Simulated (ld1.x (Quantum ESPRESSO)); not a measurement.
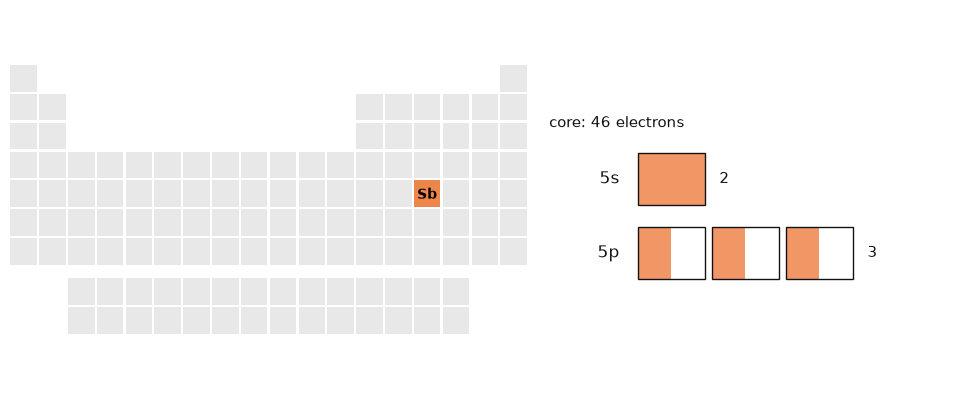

Figure 1. Left, the place of antimony in the periodic table; right, the valence shells of the reference configuration: a box for each of the 2l + 1 orbitals, shaded by the share of the shell that is filled, with the electron count at the right. The shells are those of the unaltered input.

Run report: Sb, pseudopotential generation

System: antimony (Sb, Z = 51), core [Kr] 4d10, reference valence 5s2 5p3, valence charge 5. (This line and the method describe the unaltered input from which the odd one was made.)
Method: RRKJ potential, PBE, scalar-relativistic, made with ld1.x (Quantum ESPRESSO) 7.5.

Input:
```
 &input
   title='Sb', zed=51., rel=1, dft='PBE', iswitch=3, rmax=5.0,
   config='[Kr] 4d10 5s2 5p3',
   nld=2, rlderiv=2.25, eminld=-3.0, emaxld=5.0, deld=0.02
 /
 &inputp
   pseudotype=2, tm=.false., rho0=0.01, lloc=0,
   nlcc=.true., rcore=0.90,
   file_pseudopw='Sb.UPF', file_wfcaegen='ae.wfc', file_wfcncgen='nc.wfc', file_beta='beta', file_chi='chi'
 /
2
5P  2  1   3.00   0.00  2.05  2.05  0.0
5S  1  0   2.00   0.00  1.40  1.40  0.0
 &test
   configts(1)='5s2 5p3'
 /
```

Hardware: 1 CPU thread, shared host.

Command:
```bash
ld1.x < Sb.in > Sb.out
```

The program's output:
```
     Program LD1 v.7.5
     --------------------------- All-electron run ----------------------------

     Sb
     scalar relativistic calculation

     atomic number is 51.00
     dft =PBE   lsd =0 sic =0 latt =0  beta=0.20 tr2=1.0E-14
     Exchange-correlation= PBE
                           (   1   4   3   4   0   0   0)
     mesh =1005 r(mesh) =   5.04387 a.u. xmin = -7.00 dx = 0.01250
     1 Ry =  13.60569312 eV, c = 137.03599908

     n l     nl                  e(Ry)          e(Ha)          e(eV)
     1 0     1S 1( 2.00)     -2227.3321     -1113.6661    -30304.3973
     2 0     2S 1( 2.00)      -338.8480      -169.4240     -4610.2613
     2 1     2P 1( 6.00)      -304.1821      -152.0911     -4138.6087
     3 0     3S 1( 2.00)       -66.3511       -33.1755      -902.7525
     3 1     3P 1( 6.00)       -55.0520       -27.5260      -749.0207
     4 0     4S 1( 2.00)       -10.8390        -5.4195      -147.4721
     4 1     4P 1( 6.00)        -7.3813        -3.6906      -100.4272
     3 2     3D 1(10.00)       -37.8145       -18.9072      -514.4920
     4 2     4D 1(10.00)        -2.3640        -1.1820       -32.1636
     5 0     5S 1( 2.00)        -0.8614        -0.4307       -11.7193
     5 1     5P 1( 3.00)        -0.2804        -0.1402        -3.8150

     final scf error:  3.1E-15 reached in  24 iterations

     Etot =  -12962.845717 Ry,   -6481.422858 Ha, -176368.500821 eV

     Ekin =   13558.448350 Ry,    6779.224175 Ha,  184472.087475 eV
     Encl =  -31356.865982 Ry,  -15678.432991 Ha, -426631.895847 eV
     Eh   =    5175.902963 Ry,    2587.951481 Ha,   70421.747343 eV
     Exc  =    -340.331047 Ry,    -170.165524 Ha,   -4630.439792 eV

     normalization and overlap integrals

     s(1S/1S) =  1.000000  <r> =   0.0284  <r2> =    0.0011  r(max) =   0.0184
     s(2S/2S) =  1.000000  <r> =   0.1226  <r2> =    0.0177  r(max) =   0.1034
     s(2P/2P) =  1.000000  <r> =   0.1071  <r2> =    0.0140  r(max) =   0.0826
     s(3S/3S) =  1.000000  <r> =   0.3305  <r2> =    0.1249  r(max) =   0.2991
     s(3P/3P) =  1.000000  <r> =   0.3288  <r2> =    0.1254  r(max) =   0.2918
     s(4S/4S) =  1.000000  <r> =   0.7908  <r2> =    0.7073  r(max) =   0.7266
     s(4P/4P) =  1.000000  <r> =   0.8524  <r2> =    0.8294  r(max) =   0.7639
     s(3D/3D) =  1.000000  <r> =   0.3054  <r2> =    0.1106  r(max) =   0.2449
     s(4D/4D) =  1.000000  <r> =   1.0312  <r2> =    1.2576  r(max) =   0.8442
     s(5S/5S) =  1.000210  <r> =   2.2059  <r2> =    5.4740  r(max) =   1.9025
     s(5P/5P) =  1.001405  <r> =   2.7110  <r2> =    8.1511  r(max) =   2.3530

     ------------------------ End of All-electron run ------------------------

     --------------------- Generating NC pseudopotential ---------------------

      Generating local pot.: lloc=0, matching radius rcloc =   1.4000

      Computing core charge for nlcc:

       r > 0.91 : true rho core
       r < 0.91 : rho core = a sin(br)/r    a=  33.93  b=   2.59

      Integrated core pseudo-charge :  20.65

      Wfc   5P  rcut= 2.051  Estimated cut-off energy=       40.76 Ry
      This function has    0 nodes for 0 < r <    2.051
      l=   1 integral=  297.770981036 r(ikk)     2.323731659

 %%%%%%%%%%%%%%%%%%%%%%%%%%%%%%%%%%%%%%%%%%%%%%%%%%%%%%%%%%%%%%%%%%%%%%%%%%%%%%
     Error in routine compute_chi (1):
     chi too large beyond r_c
 %%%%%%%%%%%%%%%%%%%%%%%%%%%%%%%%%%%%%%%%%%%%%%%%%%%%%%%%%%%%%%%%%%%%%%%%%%%%%%

     stopping ...
```

Outcome:

| quantity | value |
| --- | --- |
| outcome | ended with an error |

Diagnosis:

One thing in this input was made wrong on purpose: mesh end rmax=5.0. The generator stopped with the message “compute_chi: chi too large beyond r_c”. In words: the function χ = (ε − T − V_loc)φ does not vanish beyond the cutoff radius.

The calculation behind this lasted 0.13 s of wall time on one thread (processor not recorded).
